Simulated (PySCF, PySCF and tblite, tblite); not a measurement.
# C7H15N: a path driven as pyramidal inversion, and NMR exchange

How fast is pyramidal inversion in C7H15N (`C[C@@H]1CN1C(C)(C)C`), and when do the exchanging lines merge?

Programs: PySCF 2.14.0 with density-fitted response routines of our own, and tblite 0.8.0. All values are computed, except where a source is named. Atoms count from 0 throughout.

## (1) The molecule as given

23 atoms, charge 0, multiplicity 1; geometry from: force field or distance geometry start.

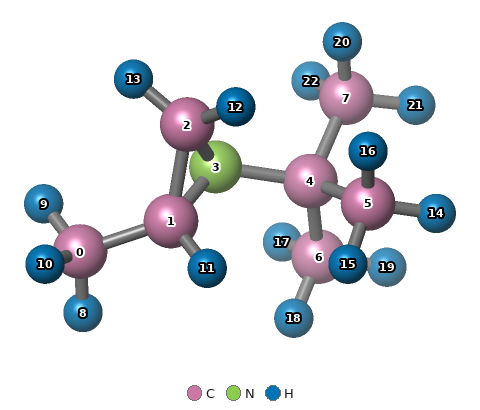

The starting geometry (carbon pink, nitrogen green, hydrogen blue), atoms numbered.

## (2) GFN2-xTB relaxation, start minimum

What the job is given:

```
{"job": {"xc": "GFN2-xTB", "basis": "xTB", "kind": "relax"}, "charge": 0, "multiplicity": 1}
C      2.829400     0.535000    -0.371600
C      1.537900     0.253400     0.329000
C      1.191300    -1.179900     0.708400
N      0.499000    -0.466600    -0.380400
C     -0.899300    -0.056900    -0.136000
C     -1.335300     0.384800     1.269500
C     -1.168700     1.115100    -1.118000
C     -1.775400    -1.242400    -0.559900
H      2.741600     1.471200    -0.930100
H      3.092200    -0.256700    -1.069300
H      3.631800     0.645500     0.351200
H      1.277100     1.037000     1.028800
H      0.673200    -1.357700     1.653400
H      1.850100    -1.975500     0.391200
H     -2.393400     0.677800     1.279800
H     -0.776100     1.259900     1.637100
H     -1.219100    -0.413100     2.011900
H     -0.942000     0.830700    -2.150900
H     -0.565200     1.993900    -0.855400
H     -2.217300     1.417000    -1.077700
H     -1.629000    -2.104500     0.097100
H     -2.846400    -0.983300    -0.519200
H     -1.561200    -1.557900    -1.578900
```

Launch:

```bash
$ OMP_NUM_THREADS=1 python ens_run.py task.json out
```

This one command runs the whole study; its stages follow in the order run.

The log of the run:

```text
step      E/eV     max force
  0    -695.02854    1.579
  1    -695.11100    0.815
  2    -695.13424    0.322
  3    -695.14510    0.187
  4    -695.14994    0.215
  5    -695.15683    0.206
  6    -695.16206    0.221
  7    -695.16588    0.137
  8    -695.16797    0.104
  9    -695.16978    0.096
 10    -695.17177    0.136
 11    -695.17406    0.138
 12    -695.17628    0.107
 13    -695.17820    0.099
 14    -695.17989    0.082
 15    -695.18151    0.088
 16    -695.18302    0.097
 17    -695.18438    0.075
 18    -695.18558    0.067
 19    -695.18670    0.067
 20    -695.18776    0.071
 21    -695.18871    0.066
 22    -695.18949    0.050
 23    -695.19015    0.051
 24    -695.19068    0.054
 25    -695.19110    0.049
 26    -695.19146    0.037
 27    -695.19177    0.038
 28    -695.19201    0.028
 29    -695.19218    0.027
 30    -695.19230    0.023
 31    -695.19241    0.021
 32    -695.19251    0.028
 33    -695.19262    0.026
 34    -695.19271    0.021
 35    -695.19281    0.023
 36    -695.19291    0.026
 37    -695.19302    0.031
 38    -695.19313    0.031
 39    -695.19322    0.024
 40    -695.19331    0.023
 41    -695.19343    0.032
 42    -695.19355    0.031
 43    -695.19365    0.024
 44    -695.19371    0.016
 45    -695.19375    0.016
 46    -695.19380    0.017
 47    -695.19384    0.016
 48    -695.19389    0.017
 49    -695.19395    0.025
 50    -695.19403    0.028
 51    -695.19413    0.024
 52    -695.19422    0.019
 53    -695.19427    0.015
 54    -695.19430    0.012
 55    -695.19432    0.011
 56    -695.19435    0.009
 57    -695.19436    0.008
 58    -695.19437    0.009
 59    -695.19437    0.008
 60    -695.19438    0.006
 61    -695.19439    0.005
 62    -695.19439    0.005
 63    -695.19439    0.005
 64    -695.19440    0.005
 65    -695.19441    0.008
 66    -695.19442    0.008
 67    -695.19443    0.008
 68    -695.19444    0.008
 69    -695.19445    0.007
 70    -695.19446    0.005
 71    -695.19447    0.005
 72    -695.19447    0.005
 73    -695.19447    0.004
 74    -695.19448    0.006
 75    -695.19449    0.007
 76    -695.19449    0.006
 77    -695.19450    0.006
 78    -695.19451    0.005
 79    -695.19451    0.005
 80    -695.19451    0.005
 81    -695.19452    0.004
 82    -695.19452    0.004
 83    -695.19452    0.004
 84    -695.19452    0.004
 85    -695.19453    0.004
 86    -695.19453    0.003
 87    -695.19453    0.002
```

Gain 0.166 eV; displacement 0.10 Å root mean square.

## (3) Relaxed scan, inversion

What the job is given:

```
{"job": {"xc": "GFN2-xTB", "basis": "xTB", "coordinate": [["t", [1, 2, 4, 3], 0.3333333333333333], ["t", [2, 4, 1, 3], 0.3333333333333333], ["t", [4, 1, 2, 3], 0.3333333333333333]], "kind": "drive"}, "charge": 0, "multiplicity": 1}
C      2.773020     0.541622    -0.426583
C      1.556179     0.229787     0.408044
C      1.188015    -1.168145     0.739064
N      0.467400    -0.425316    -0.257865
C     -0.926351    -0.034374    -0.130071
C     -1.375001     0.405795     1.272565
C     -1.134365     1.122533    -1.112901
C     -1.751764    -1.249545    -0.566048
H      2.657576     1.505298    -0.918587
H      2.900598    -0.222657    -1.187707
H      3.663057     0.574929     0.199344
H      1.335284     0.981347     1.164812
H      0.736435    -1.369695     1.704723
H      1.787167    -1.983317     0.353176
H     -2.429837     0.666584     1.245928
H     -0.820607     1.279403     1.608678
H     -1.243938    -0.394173     1.998025
H     -0.807727     0.823540    -2.104971
H     -0.550037     1.986760    -0.805127
H     -2.182968     1.405214    -1.153523
H     -1.602301    -2.073496     0.128116
H     -2.809838    -1.002913    -0.595144
H     -1.434748    -1.572197    -1.553869
```

The log of the run:

```text
point  coordinate     E/eV
  0     36.500     -695.08400
  1     24.600     -694.87788
  2     12.400     -694.74119
  3      0.300     -694.68437
  4    -11.800     -694.69464
  5    -24.000     -694.77695
  6    -35.400     -694.90082
  7    -44.100     -694.92684
```

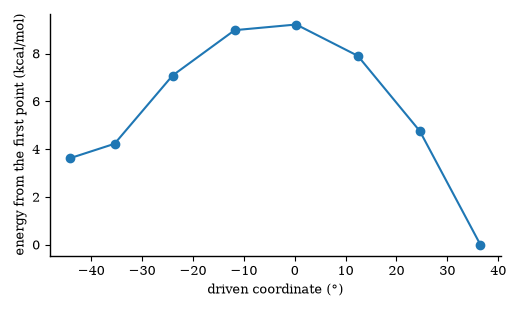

Energy along the scan.

## (4) Nudged elastic band, leg 1

The job, as its differences from that of step 3:

```diff
@@ -1,2 +1,2 @@
-{"job": {"xc": "GFN2-xTB", "basis": "xTB", "coordinate": [["t", [1, 2, 4, 3], 0.3333333333333333], ["t", [2, 4, 1, 3], 0.3333333333333333], ["t", [4, 1, 2, 3], 0.3333333333333333]], "kind": "drive"}, "charge": 0, "multiplicity": 1}
+{"job": {"xc": "GFN2-xTB", "basis": "xTB", "kind": "neb"}, "charge": 0, "multiplicity": 1}
 C      2.773020     0.541622    -0.426583
```

The log of the run:

```text
image   E - E0 / eV
  0       0.0000
  1       0.1586
  2       0.5089
  3       0.2431
  4       0.1805
  5       0.1519
  6       0.1422
```

The run did not converge, so its numbers are no properties of the molecule.

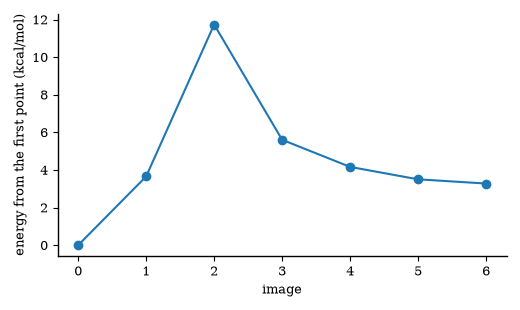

Energy along the band.

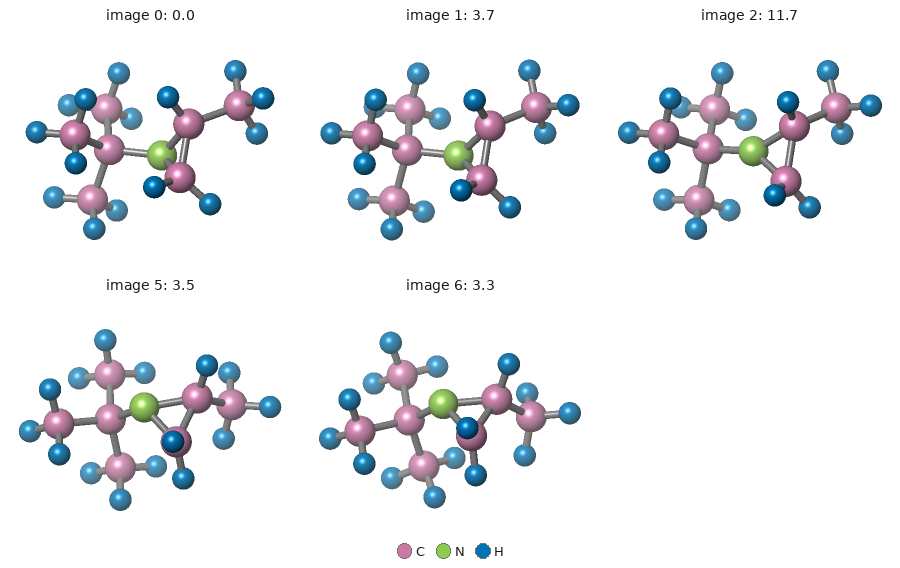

Images along the band, with energies in kcal/mol.

## (5) Saddle search, leg 1

What the job is given:

```
{"job": {"xc": "GFN2-xTB", "basis": "xTB", "kind": "saddle"}, "charge": 0, "multiplicity": 1}
C      2.572518     0.538858    -0.624324
C      1.709781     0.166424     0.562796
C      1.297756    -1.261227     0.785635
N      0.395409    -0.270971     0.369351
C     -0.948514     0.028052     0.013022
C     -1.746241     0.521501     1.240411
C     -0.944727     1.121953    -1.061427
C     -1.590286    -1.253128    -0.529879
H      2.366782     1.562165    -0.932392
H      2.371261    -0.126342    -1.459865
H      3.624737     0.461049    -0.359515
H      1.919057     0.775582     1.448952
H      1.228531    -1.643391     1.805387
H      1.617649    -2.014487     0.065278
H     -2.776018     0.742073     0.968949
H     -1.291220     1.423582     1.643043
H     -1.744093    -0.239875     2.017153
H     -0.415697     0.779220    -1.947031
H     -0.449868     2.013757    -0.684002
H     -1.963661     1.379253    -1.338006
H     -1.533053    -2.041132     0.217902
H     -2.633748    -1.078335    -0.778411
H     -1.066357    -1.584581    -1.423027
```

The log of the run:

```text
step      E/eV     max force
  0    -694.68437   0.2053
  1    -694.68284   0.0621
  2    -694.68327   0.0653
  3    -694.68379   0.1121
  4    -694.68435   0.1526
  5    -694.68552   0.1115
  6    -694.68693   0.0248
  7    -694.68750   0.0410
  8    -694.68812   0.0418
  9    -694.68864   0.0267
 10    -694.68890   0.0547
 11    -694.68892   0.0041
 12    -694.68915   0.0114
 13    -694.68935   0.0132
 14    -694.68951   0.0130
 15    -694.68965   0.0130
 16    -694.68977   0.0072
 17    -694.68982   0.0160
 18    -694.68987   0.0030
lowest wavenumbers (cm-1): -265.6 17.1 140.2 165.1 178.8 225.8
```

Point group C1; 1 imaginary mode, 266i cm⁻¹, carried by N3. Steps downhill from it reached both ends.

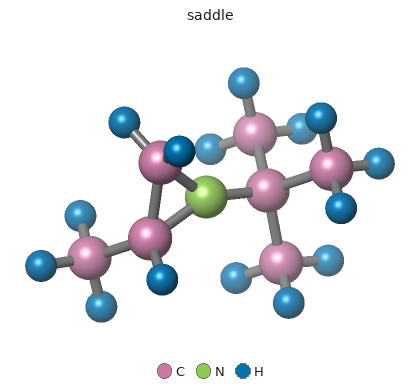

The saddle point.

## (6) Shieldings, start: PBE/pcSseg-1 in tetrahydrofuran

What the job is given:

```
{"job": {"kind": "nmr", "xc": "PBE", "basis": "pcSseg-1", "solvent": "tetrahydrofuran", "pop": false}, "charge": 0, "multiplicity": 1}
C      2.773020     0.541622    -0.426583
C      1.556179     0.229787     0.408044
C      1.188015    -1.168145     0.739064
N      0.467400    -0.425316    -0.257865
C     -0.926351    -0.034374    -0.130071
C     -1.375001     0.405795     1.272565
C     -1.134365     1.122533    -1.112901
C     -1.751764    -1.249545    -0.566048
H      2.657576     1.505298    -0.918587
H      2.900598    -0.222657    -1.187707
H      3.663057     0.574929     0.199344
H      1.335284     0.981347     1.164812
H      0.736435    -1.369695     1.704723
H      1.787167    -1.983317     0.353176
H     -2.429837     0.666584     1.245928
H     -0.820607     1.279403     1.608678
H     -1.243938    -0.394173     1.998025
H     -0.807727     0.823540    -2.104971
H     -0.550037     1.986760    -0.805127
H     -2.182968     1.405214    -1.153523
H     -1.602301    -2.073496     0.128116
H     -2.809838    -1.002913    -0.595144
H     -1.434748    -1.572197    -1.553869
```

The log of the run:

```text
coarse grid: 17968 points
cycle   1  E = -329.7890056767  dE =  6.207e-01  |g| = 7.184e-01  |ddm| = 4.110e+00
cycle   2  E = -329.6286291502  dE =  1.604e-01  |g| = 1.048e+00  |ddm| = 1.761e+00
cycle   3  E = -329.9279627681  dE = -2.993e-01  |g| = 1.000e-01  |ddm| = 1.168e+00
cycle   4  E = -329.9295978111  dE = -1.635e-03  |g| = 5.383e-02  |ddm| = 1.409e-01
cycle   5  E = -329.9301998543  dE = -6.020e-04  |g| = 7.304e-03  |ddm| = 5.094e-02
cycle   6  E = -329.9302063653  dE = -6.511e-06  |g| = 4.553e-03  |ddm| = 9.784e-03
cycle   7  E = -329.9302109223  dE = -4.557e-06  |g| = 4.709e-04  |ddm| = 3.781e-03
final grid: 170032 points
cycle   8  E = -329.9982692065  dE = -8.713e-05  |g| = 1.750e-02  |ddm| = 6.284e-02
cycle   9  E = -329.9981657637  dE =  1.034e-04  |g| = 2.630e-02  |ddm| = 4.199e-02
cycle  10  E = -329.9983480509  dE = -1.823e-04  |g| = 2.494e-03  |ddm| = 2.772e-02
cycle  11  E = -329.9983493348  dE = -1.284e-06  |g| = 6.513e-04  |ddm| = 2.774e-03
cycle  12  E = -329.9983494195  dE = -8.465e-08  |g| = 1.206e-04  |ddm| = 6.029e-04
cycle  13  E = -329.9983494221  dE = -2.659e-09  |g| = 5.138e-05  |ddm| = 1.439e-04
cycle  14  E = -329.9983494227  dE = -5.864e-10  |g| = 6.123e-06  |ddm| = 4.529e-05
converged SCF energy = -329.9983494227

GIAO shielding tensors (ppm)
atom      isotropic    diamagn.    paramagn.     s11        s22        s33       span
  0 C      159.192     245.913     -86.721    136.499    153.223    187.854     51.356
  1 C      153.246     252.943     -99.696    111.512    152.300    195.927     84.415
  2 C      154.975     255.622    -100.647    123.902    150.575    190.447     66.545
  3 N      189.528     324.230    -134.702     91.080    208.160    269.343    178.263
  4 C      126.339     242.630    -116.291    108.187    119.225    151.606     43.419
  5 C      165.561     250.392     -84.831    147.054    160.821    188.809     41.755
  6 C      149.462     248.457     -98.995    129.116    135.653    183.618     54.501
  7 C      150.038     247.913     -97.875    128.868    136.672    184.575     55.707
  8 H       29.943      30.031      -0.089     25.362     28.182     36.284     10.922
  9 H       31.201      30.576       0.624     26.920     29.154     37.529     10.610
 10 H       30.134      27.611       2.523     25.539     27.102     37.760     12.221
 11 H       29.731      34.122      -4.391     23.006     30.340     35.847     12.841
 12 H       29.910      33.721      -3.811     24.373     29.233     36.126     11.753
 13 H       30.523      32.841      -2.318     24.459     27.246     39.864     15.405
 14 H       30.950      31.648      -0.698     27.173     28.505     37.171      9.998
 15 H       31.042      32.923      -1.881     26.236     30.218     36.672     10.436
 16 H       31.012      32.801      -1.789     26.376     29.864     36.797     10.421
 17 H       30.278      32.243      -1.965     27.425     27.895     35.514      8.089
 18 H       30.394      32.723      -2.329     26.569     29.223     35.390      8.820
 19 H       30.511      31.582      -1.071     26.632     28.002     36.899     10.268
 20 H       30.400      31.855      -1.455     26.423     28.936     35.840      9.417
 21 H       30.585      31.113      -0.528     26.772     28.026     36.957     10.186
 22 H       30.356      31.665      -1.308     27.390     27.776     35.903      8.514
```

Run time: 50 s. Hardware: 1 thread of Arm Neoverse N1, shared host; peak memory 0.93 GiB.

In short: HOMO -5.08 eV, LUMO 0.75 eV; dipole 1.40 D.

(Part 1 of 3 ends here.)
